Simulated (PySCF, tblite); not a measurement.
**C₄H₁₀F₃GeN: geometry, infrared bands and NMR shifts**

Aim: predict the infrared bands and NMR shifts of C₄H₁₀F₃GeN (`CCNC[CH2][Ge]([F])([F])[F]`).

Programs: tblite 0.8.0 and PySCF 2.14.0, with density-fitted response routines of our own. Each step states its level of theory. These are calculated values for one molecule in the gas phase, unless marked as measured. Atoms are numbered from 0 throughout.

## (1) The molecule as given

19 atoms, charge 0, multiplicity 1; geometry from: force field or distance geometry start.

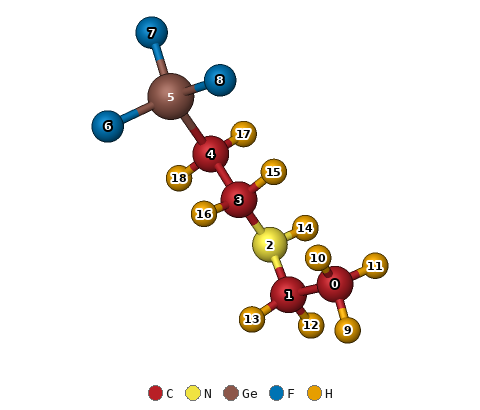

The starting geometry (carbon red, nitrogen yellow, germanium brown, fluorine blue, hydrogen amber), atoms numbered; sticks join atoms by distance.

## (2) Geometry optimisation with GFN2-xTB

What the job is given:

```
{"job": {"kind": "relax", "xc": "GFN2-xTB", "basis": "xTB"}, "charge": 0, "multiplicity": 1}
C     -2.622900     0.551900     0.608400
C     -2.069500    -0.322500    -0.464400
N     -0.779500    -0.925900    -0.219300
C      0.332500    -0.052200    -0.168400
C      1.687700    -0.796500    -0.170500
Ge     3.077300     0.553600    -0.096200
F      3.190700     1.453300    -1.605200
F      4.643900    -0.090800     0.310400
F      2.549600     1.706500     1.121700
H     -3.696900     0.772800     0.274000
H     -2.055700     1.483100     0.691400
H     -2.704900    -0.026200     1.561900
H     -2.802800    -1.207800    -0.491200
H     -2.143600     0.195600    -1.431500
H     -0.833300    -1.516900     0.618600
H      0.323800     0.423500     0.875500
H      0.394700     0.727800    -0.954300
H      1.757400    -1.538600     0.651200
H      1.741600    -1.381500    -1.119700
```

Command:

```console
> OMP_NUM_THREADS=1 python probes_run.py task.json out
```

This one command runs all jobs of the session in turn.

What it wrote:

```text
step      E/eV     max force
  0    -892.81445    2.625
  1    -893.10166    0.830
  2    -893.17830    0.638
  3    -893.23955    0.596
  4    -893.29246    0.358
  5    -893.31624    0.429
  6    -893.34347    0.435
  7    -893.36646    0.306
  8    -893.38355    0.260
  9    -893.39377    0.212
 10    -893.40208    0.215
 11    -893.40953    0.235
 12    -893.41590    0.181
 13    -893.42050    0.151
 14    -893.42372    0.131
 15    -893.42589    0.114
 16    -893.42722    0.091
 17    -893.42822    0.069
 18    -893.42928    0.100
 19    -893.43052    0.116
 20    -893.43172    0.105
 21    -893.43259    0.081
 22    -893.43318    0.051
 23    -893.43364    0.060
 24    -893.43406    0.048
 25    -893.43448    0.064
 26    -893.43496    0.070
 27    -893.43546    0.059
 28    -893.43587    0.044
 29    -893.43619    0.046
 30    -893.43648    0.049
 31    -893.43683    0.053
 32    -893.43724    0.061
 33    -893.43766    0.065
 34    -893.43808    0.055
 35    -893.43855    0.059
 36    -893.43907    0.062
 37    -893.43955    0.062
 38    -893.43992    0.052
 39    -893.44023    0.047
 40    -893.44052    0.053
 41    -893.44078    0.045
 42    -893.44098    0.032
 43    -893.44114    0.031
 44    -893.44132    0.040
 45    -893.44151    0.037
 46    -893.44168    0.030
 47    -893.44185    0.036
 48    -893.44205    0.037
 49    -893.44232    0.047
 50    -893.44260    0.044
 51    -893.44281    0.030
 52    -893.44295    0.029
 53    -893.44306    0.032
 54    -893.44318    0.030
 55    -893.44328    0.024
 56    -893.44336    0.023
 57    -893.44344    0.028
 58    -893.44354    0.031
 59    -893.44367    0.031
 60    -893.44379    0.026
 61    -893.44389    0.023
 62    -893.44398    0.024
 63    -893.44409    0.026
 64    -893.44420    0.025
 65    -893.44429    0.020
 66    -893.44436    0.020
 67    -893.44442    0.019
 68    -893.44450    0.027
 69    -893.44458    0.028
 70    -893.44464    0.017
 71    -893.44469    0.015
 72    -893.44473    0.016
 73    -893.44477    0.022
 74    -893.44480    0.017
 75    -893.44483    0.013
 76    -893.44485    0.009
```

Along the way: (not every step is listed)

```csv
step,energy from step 0 (eV),largest force (eV/Å)
0,0.0000,2.6254
1,-0.2872,0.8295
2,-0.3639,0.6377
3,-0.4251,0.5962
4,-0.4780,0.3576
5,-0.5018,0.4287
6,-0.5290,0.4347
7,-0.5520,0.3064
8,-0.5691,0.2600
14,-0.6093,0.1306
20,-0.6173,0.1046
26,-0.6205,0.0703
32,-0.6228,0.0610
38,-0.6255,0.0519
44,-0.6269,0.0401
50,-0.6282,0.0440
56,-0.6289,0.0234
62,-0.6295,0.0235
68,-0.6300,0.0274
71,-0.6302,0.0153
72,-0.6303,0.0156
73,-0.6303,0.0218
74,-0.6304,0.0169
75,-0.6304,0.0127
76,-0.6304,0.0085
```

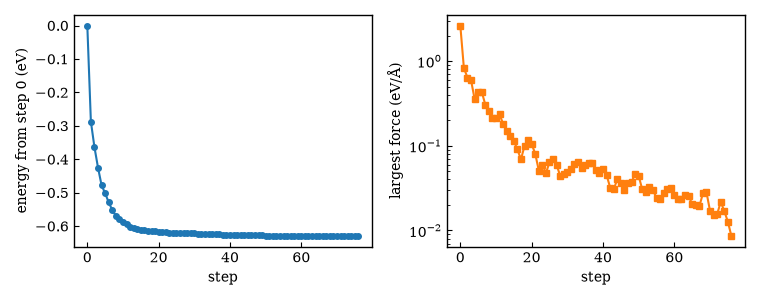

Energy and largest force along the relaxation.

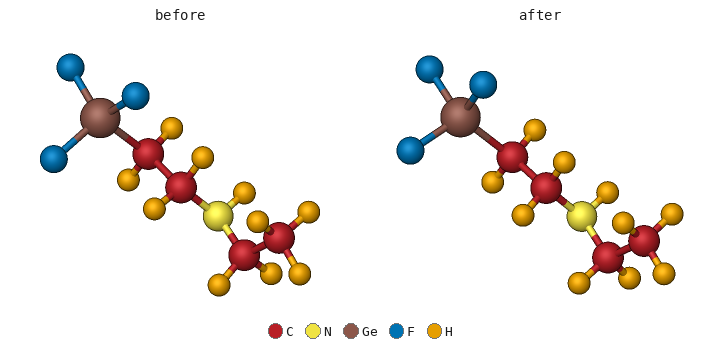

Before and after, at one scale.

Distances of close pairs at the start and the end, largest changes first:

```csv
bond,before (Å),after (Å),change (Å)
C0–H9,1.146,1.086,-0.060
C1–H12,1.150,1.093,-0.057
C4–Ge5,1.939,1.991,+0.053
C3–H15,1.147,1.104,-0.044
C0–C1,1.491,1.531,+0.040
N2–C3,1.415,1.448,+0.033
Ge5–F6,1.761,1.730,-0.031
C0–H11,1.118,1.089,-0.029
```

The end geometry stands in the next job.

## (3) Infrared spectrum with GFN2-xTB

What the job is given:

```
{"job": {"kind": "ir", "xc": "GFN2-xTB", "basis": "xTB"}, "charge": 0, "multiplicity": 1}
C     -2.716746     0.478903     0.601582
C     -2.122935    -0.423119    -0.483118
N     -0.806734    -0.959015    -0.188980
C      0.257470     0.018682    -0.102782
C      1.589712    -0.725095    -0.174896
Ge     3.141577     0.520796    -0.101373
F      3.450405     1.470682    -1.513622
F      4.694057    -0.175312     0.222154
F      3.039405     1.750328     1.114001
H     -3.727887     0.768484     0.329558
H     -2.124243     1.382226     0.725798
H     -2.753746    -0.047822     1.553829
H     -2.782086    -1.280664    -0.642053
H     -2.050551     0.127477    -1.424976
H     -0.843608    -1.512622     0.661703
H      0.231833     0.634100     0.812953
H      0.164995     0.692145    -0.960318
H      1.694976    -1.414521     0.662913
H      1.654301    -1.296402    -1.099834
```

What it wrote:

```text
mode    cm-1     km/mol
  1      10.4      0.62
  2      47.4      3.58
  3      52.6      6.35
  4      68.1      1.43
  5     101.4      1.35
  6     126.9      0.37
  7     154.9     10.69
  8     166.3     13.56
  9     181.3     21.39
 10     185.1     25.71
 11     239.5     12.55
 12     260.4     14.24
 13     345.9      2.70
 14     439.5     92.22
 15     474.6     42.67
 16     484.7    134.76
 17     486.5    135.43
 18     616.7     23.06
 19     722.4     31.07
 20     781.8     76.06
 21     832.2     36.99
 22     921.4     18.29
 23     943.9      8.40
 24    1023.5      9.40
 25    1045.9      5.49
 26    1068.5     16.40
 27    1091.4     34.13
 28    1157.0      2.46
 29    1177.7     44.27
 30    1197.4      2.42
 31    1244.3      0.95
 32    1275.1      2.98
 33    1324.8     13.25
 34    1331.3      3.54
 35    1406.3      4.06
 36    1409.9     35.66
 37    1414.6     10.08
 38    1474.7      0.88
 39    1478.4      0.66
 40    1498.3      2.73
 41    1503.5      3.03
 42    2813.8     65.90
 43    2952.4      9.31
 44    2960.7     40.62
 45    2968.3     37.71
 46    2973.1     11.17
 47    2987.2      2.37
 48    3024.5     43.05
 49    3041.0     39.10
 50    3050.4     25.83
 51    3361.2     10.51
```

The strongest bands and the atoms that carry them (share of the mass-weighted mode):

```csv
cm⁻¹,km/mol,atoms
440,92.2,"F8 24 %, F6 20 %, F7 17 %, C4 13 %"
475,42.7,"C1 19 %, N2 18 %, F7 13 %"
485,134.8,"F8 50 %, Ge5 25 %, F7 16 %"
486,135.4,"F6 45 %, F7 28 %, Ge5 25 %"
782,76.1,"H14 49 %, N2 14 %"
1178,44.3,"N2 30 %, C1 19 %, C3 13 %, H18 11 %"
2814,65.9,H15 93 %
3024,43.0,H11 91 %
```

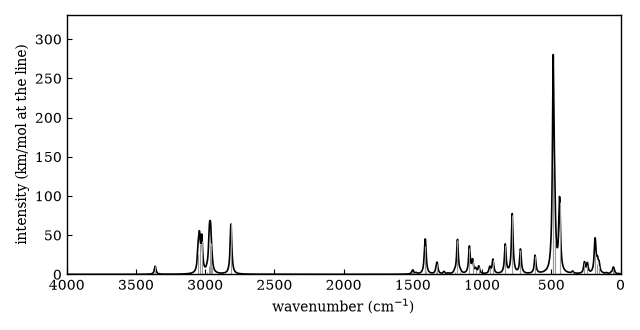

The infrared spectrum from these modes, unscaled. Lines are broadened to a width of 14 cm⁻¹ (Lorentzian).

## (4) Shielding tensors: PBE0/pcSseg-1

Same as in step 3 but for these lines:

```diff
@@ -1,2 +1,2 @@
-{"job": {"kind": "ir", "xc": "GFN2-xTB", "basis": "xTB"}, "charge": 0, "multiplicity": 1}
+{"job": {"kind": "nmr", "xc": "PBE0", "basis": "pcSseg-1"}, "charge": 0, "multiplicity": 1}
 C     -2.716746     0.478903     0.601582
```

With the program's defaults for keys left out, this is: GIAO PBE0/pcSseg-1 NMR shielding, non-relativistic, gas phase.

What it wrote:

```text
coarse grid: 73880 points
cycle   1  E = -2588.5508771411  dE =  5.755e-02  |g| = 1.353e+00  |ddm| = 3.960e+00
cycle   2  E = -2588.2330238242  dE =  3.179e-01  |g| = 2.014e+00  |ddm| = 1.960e+00
cycle   3  E = -2588.7744982421  dE = -5.415e-01  |g| = 1.809e-01  |ddm| = 1.258e+00
cycle   4  E = -2588.7789202121  dE = -4.422e-03  |g| = 7.966e-02  |ddm| = 1.613e-01
cycle   5  E = -2588.7800229786  dE = -1.103e-03  |g| = 1.048e-02  |ddm| = 6.257e-02
cycle   6  E = -2588.7800474030  dE = -2.442e-05  |g| = 3.689e-03  |ddm| = 1.318e-02
cycle   7  E = -2588.7800504605  dE = -3.058e-06  |g| = 7.251e-04  |ddm| = 3.259e-03
final grid: 157400 points
cycle   8  E = -2588.7801262880  dE = -1.109e-07  |g| = 8.867e-04  |ddm| = 2.127e-03
cycle   9  E = -2588.7801261634  dE =  1.246e-07  |g| = 1.194e-03  |ddm| = 1.434e-03
cycle  10  E = -2588.7801264473  dE = -2.839e-07  |g| = 9.355e-05  |ddm| = 8.508e-04
cycle  11  E = -2588.7801264490  dE = -1.663e-09  |g| = 2.103e-05  |ddm| = 8.281e-05
cycle  12  E = -2588.7801264490  dE = -7.594e-11  |g| = 5.651e-06  |ddm| = 1.639e-05
converged SCF energy = -2588.7801264490

GIAO shielding tensors (ppm)
atom      isotropic    diamagn.    paramagn.     s11        s22        s33       span
  0 C      169.280     249.296     -80.016    147.939    174.096    185.805     37.866
  1 C      137.743     243.565    -105.822    115.892    129.055    168.283     52.392
  2 N      197.666     322.756    -125.090    161.368    204.384    227.247     65.878
  3 C      142.517     249.468    -106.951    122.438    133.130    171.983     49.545
  4 C      157.524     254.008     -96.484    131.856    157.914    182.802     50.946
  5 Ge    1364.909    2754.004   -1389.094   1275.696   1297.218   1521.814    246.118
  6 F      316.172     476.405    -160.233    245.914    294.999    407.604    161.691
  7 F      311.097     473.552    -162.455    238.739    287.659    406.892    168.154
  8 F      317.779     477.610    -159.831    243.242    301.111    408.985    165.743
  9 H       30.680      27.920       2.759     26.474     27.559     38.005     11.531
 10 H       30.064      31.588      -1.524     25.355     30.522     34.315      8.960
 11 H       31.078      30.415       0.663     27.579     29.073     36.582      9.003
 12 H       28.481      29.204      -0.723     22.353     28.157     34.933     12.580
 13 H       28.991      30.856      -1.864     23.954     29.148     33.873      9.918
 14 H       31.815      36.122      -4.307     23.558     33.064     38.822     15.264
 15 H       28.019      34.614      -6.596     20.724     30.736     32.596     11.873
 16 H       29.296      34.338      -5.042     23.447     31.805     32.637      9.190
 17 H       29.979      31.208      -1.229     24.604     30.417     34.916     10.312
 18 H       29.420      30.261      -0.841     24.559     29.052     34.647     10.088
```

It took 59 s on 1 thread of Arm Neoverse V2, shared host; peak memory 1.1 GiB.

The references, computed at this level on geometries of the same kind, shield at (ppm): 1H TMS 31.72, 13C TMS 186.9, 19F CFCl3 170.9, 15N NH3 267.7, 73Ge GeMe4 1331. Their shielding less the atom's gives the shift. The references are single molecules in the gas phase, so shifts against H2O, NH3, PH3, H3PO4 or CFCl3 are not on the usual liquid scales and can be off by tens of ppm. Atoms listed in one row are averaged.

```csv
atoms,environment,σ (ppm),δ (ppm)
C1,sp3 CH2 bonded to N,137.7,49.2
C3,sp3 CH2 bonded to N,142.5,44.4
C4,sp3 CH2 bonded to Ge,157.5,29.4
C0,methyl carbon,169.3,17.6
"H15, H16",hydrogen on an sp3 CH2 bonded to N,28.66,3.06
"H12, H13",hydrogen on an sp3 CH2 bonded to N,28.74,2.98
"H17, H18",hydrogen on an sp3 CH2 bonded to Ge,29.70,2.02
"H9, H10, H11",hydrogen on a methyl carbon,30.61,1.11
H14,hydrogen on an amine nitrogen,31.81,-0.10
N2,amine nitrogen,197.7,70.1
Ge5,"germanium bonded to C, 3 F",1365,-34
"F6, F7, F8",fluorine bonded to Ge,315.0,-144.1
```

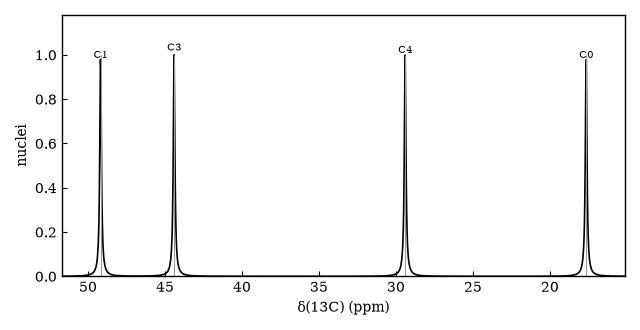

13C lines at the computed shifts, without couplings. Lines are broadened to a width of 0.13 ppm (Lorentzian).

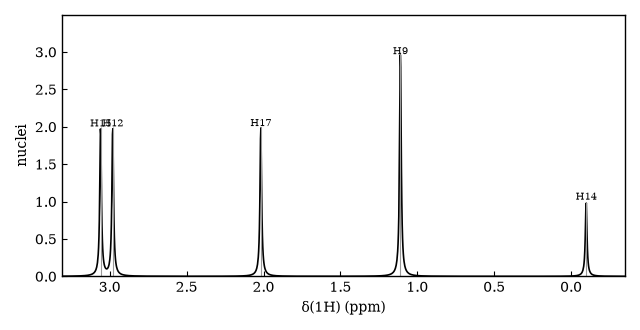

1H lines at the computed shifts, without couplings. Lines are broadened to a width of 0.01 ppm (Lorentzian).

The run also stored atomic charges by several schemes (e):

```csv
atoms,Mulliken,IAO,Hirshfeld,ESP fit
C0,-0.30,-0.44,-0.13,-0.29
C1,-0.08,-0.14,-0.02,0.14
N2,-0.51,-0.41,-0.16,-0.84
C3,-0.04,-0.14,-0.02,0.50
C4,-0.51,-0.51,-0.12,-0.76
Ge5,1.53,1.63,0.65,1.12
"F6, F7, F8",-0.48,-0.51,-0.24,-0.36
```

IAO charges:

C0 -0.44; C1 -0.14; N2 -0.41; C3 -0.14; C4 -0.51; Ge5 1.63; F6 -0.51; F7 -0.51; F8 -0.51; H9 0.15; H10 0.14; H11 0.14; H12 0.14; H13 0.14; H14 0.24; H15 0.12; H16 0.14; H17 0.17; H18 0.18

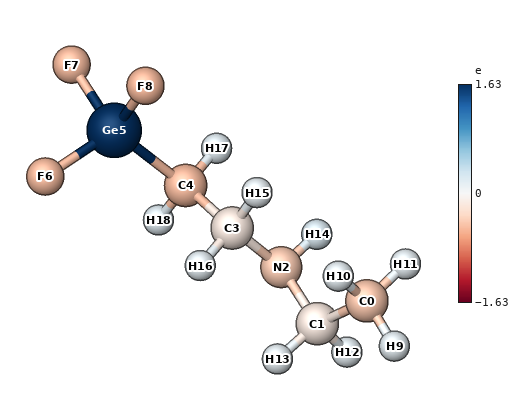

IAO charges, as colours on the atoms.

Mayer bond orders: C0–C1 1.04, C1–N2 0.99, N2–C3 0.96, C3–C4 1.00, C4–Ge5 0.96, Ge5–F6 0.83, Ge5–F7 0.83, Ge5–F8 0.81.

Orbitals, density, ELF and potential are computed afterwards from the orbital file.

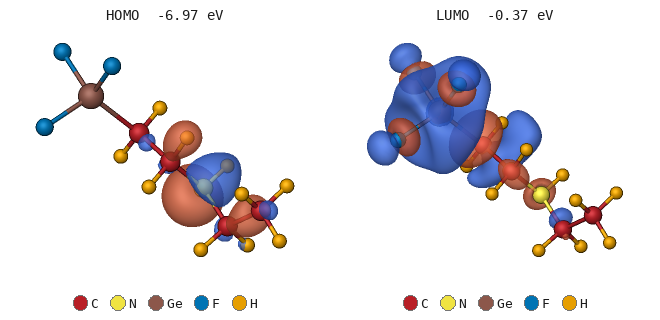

Frontier orbitals at PBE0/pcSseg-1; each surface holds 70 % of the orbital's density, blue and red mark the sign.

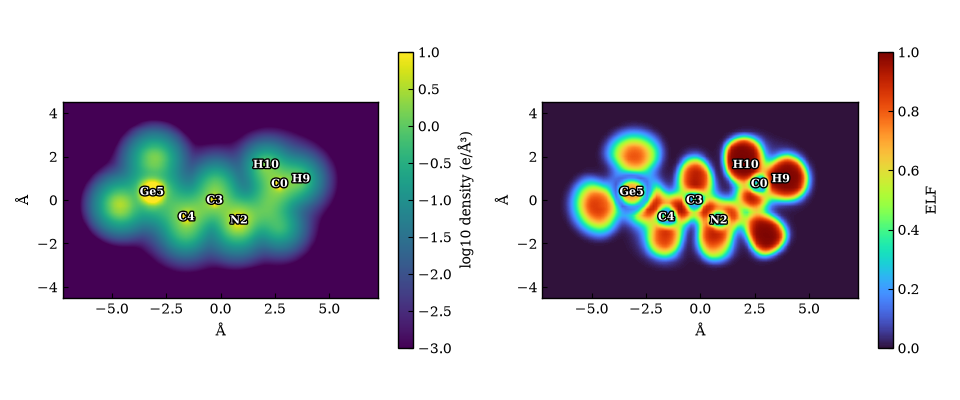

Density (left) and ELF (right) in a plane through or near 7 of the atoms.

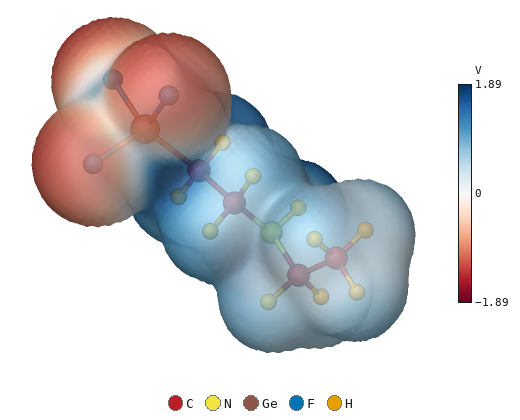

The potential that a unit positive charge feels on the 0.002 e/bohr³ surface, from -1.22 V near F7 to 1.89 V near Ge5.

## (5) What came out

```
                                                                 quantity                              value
                                strongest single infrared mode (GFN2-xTB)               486 cm⁻¹, 135 km/mol
                                             zero-point energy (GFN2-xTB)                      88.5 kcal/mol
                                   13C shifts against TMS (PBE0/pcSseg-1)         49.2, 44.4, 29.4, 17.6 ppm
   1H shifts against TMS (PBE0/pcSseg-1, means over atoms taken as alike)  3.06, 2.98, 2.02, 1.11, -0.10 ppm
                                   15N shifts against NH3 (PBE0/pcSseg-1)                           70.1 ppm
                                73Ge shifts against GeMe4 (PBE0/pcSseg-1)                            -34 ppm
19F shifts against CFCl3 (PBE0/pcSseg-1, means over atoms taken as alike)                         -144.1 ppm
                                    surface potential, least and greatest                 -1.22 V and 1.89 V
```

What this shows: Relaxing lowered the energy by 0.630 eV in 76 steps; the close pair that moved most is C0–H9, from 1.146 to 1.086 Å. No mode is imaginary among the 51: a minimum at this level. Unscaled tight-binding wavenumbers are off by several per cent, some by more. Its intensities can rank the bands wrongly. At PBE0/pcSseg-1: The widest tensor belongs to Ge5: span 246 ppm, with a paramagnetic part of -1389 ppm. By nearest atom (PBE0/pcSseg-1), the HOMO sits on N2 61 %; H14, H15 about 7 % each and the LUMO on Ge5 25 %; C4 18 %. Spin-orbit coupling is left out, which matters for shieldings and couplings at and beside the heavy atoms.
